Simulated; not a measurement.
**C₃HGe (charge −1): density, localisation and related maps**

Input

```
crystal:
  periodic: [false, false, false]
  atoms:
    - {symbol: C, position_ang: [1.205953, -1.359104, -0.486254]}
    - {symbol: C, position_ang: [0.840346, -0.287949, 0.095264]}
    - {symbol: C, position_ang: [0.107863, 0.774970, 0.711735]}
    - {symbol: Ge, position_ang: [-1.349165, -0.247600, 0.349105]}
    - {symbol: H, position_ang: [0.506773, 1.697942, 1.136399]}
basis:
  gaussian:
    orbitals: def2-TZVPD
total_charge: -1
hamiltonian:
  xc: pbe0
output:
  forces: true
  orbitals: {seedname: orbitals}
```

Run with:

```sh
dft run input.yaml --threads 2 --pin off --max-ram 4350MiB --events-out events.jsonl --progress --plain --runs-dir runs
```

Geometry: PBE0-D3(BJ)/def2-SVPD.

Method: isolated molecule in a Gaussian basis; Kohn-Sham density functional theory, functional PBE0.

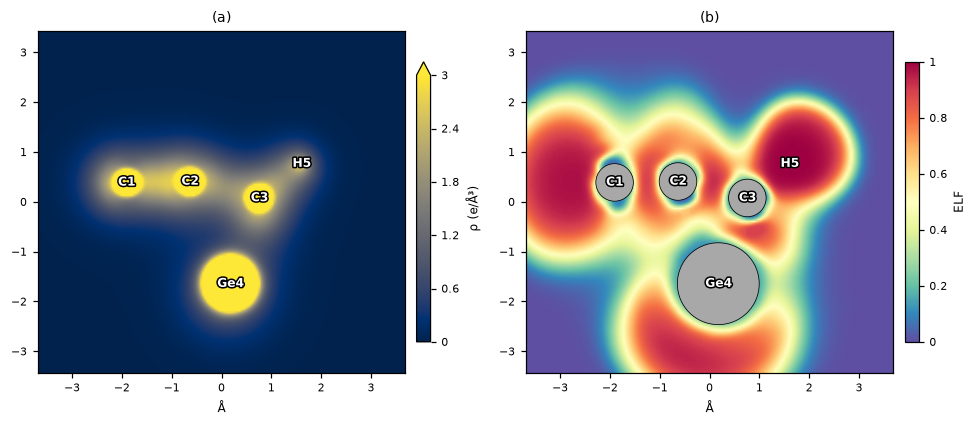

Figure 1. (a) total electron density; (b) electron localisation function on the molecular plane. Grey discs cover the atomic cores in the ELF map.

Q: Read the bonding off the picture.

A: The section cuts through C, Ge and H sites.
C–C (1.27 Å): ρ is about 2.6 e/Å³ halfway; the ELF peaks at about 0.90 between the atoms; a short, multiple covalent bond.
C–Ge (1.82 Å): the density is about 0.98 e/Å³ at the midpoint; the ELF peaks at about 0.80 in the valence shell of C, 0.7 Å from its nucleus, and is about 0.45 at the midpoint.
C–H (1.09 Å): ρ is about 1.9 e/Å³ halfway; the ELF climbs to about 1 towards the hydrogen, as it does in any bond to H; an ordinary covalent bond to hydrogen.
C–C (1.43 Å): ρ at the midpoint is about 1.9 e/Å³; the ELF peaks at about 0.90 between the atoms; a covalent bond.
The ELF also peaks beside C1, away from the bonds: lone-pair regions.

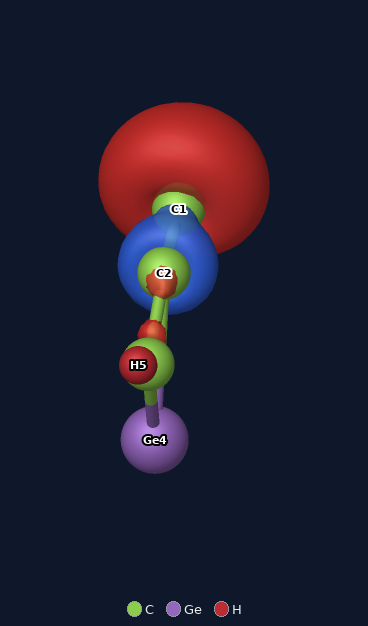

Figure 2. The HOMO−1 at ±0.2 Å⁻³ᐟ² (blue and red are the two phases), seen at an oblique angle.

Q: What is the character of this orbital?

A: Its weight (Hirshfeld) is mainly on C1 (about 85 %) and C2 (about 15 %); it is symmetric in the molecular plane (an in-plane orbital: σ, lone-pair or in-plane π type). Its energy is −2.01 eV.

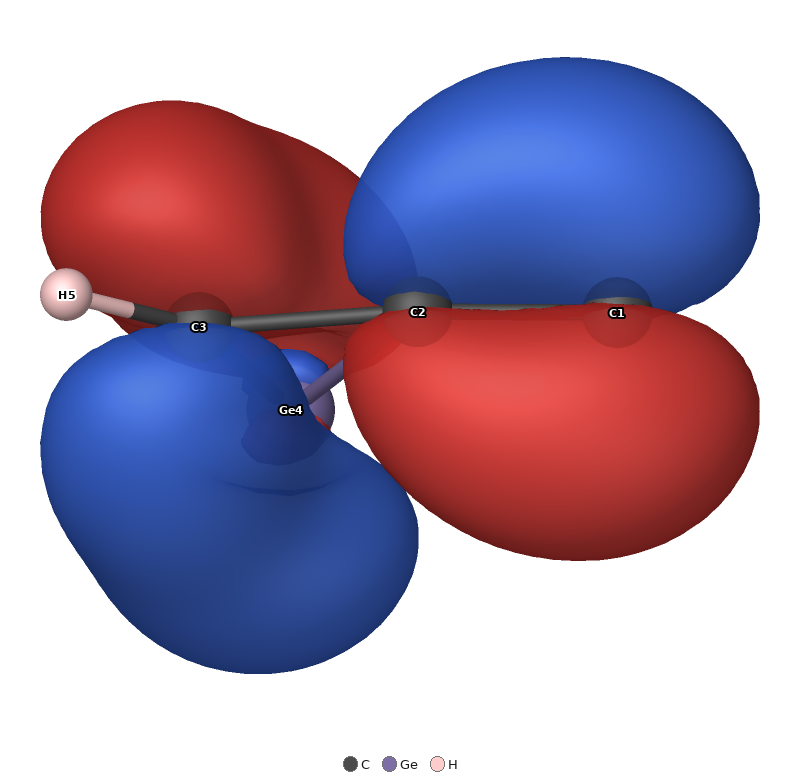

Figure 3. The HOMO at ±0.1 Å⁻³ᐟ² (blue and red are the two phases), seen from one side.

Q: Describe this orbital and give its energy.

A: Its weight (Hirshfeld) is mainly on C1 (about 35 %), Ge4 (about 25 %), C3 (about 20 %) and C2 (about 20 %); it changes sign across the molecular plane (π type); π-bonding across C1–C2 and C3–Ge4; π-antibonding (a node) across C2–C3 and C2–Ge4. Its energy is −0.15 eV.

Timing: the run behind this (5 atoms in its input) took 3.9 s (wall time) on 2 threads of Arm Neoverse V1. The host was shared with other jobs. The program was a development build.
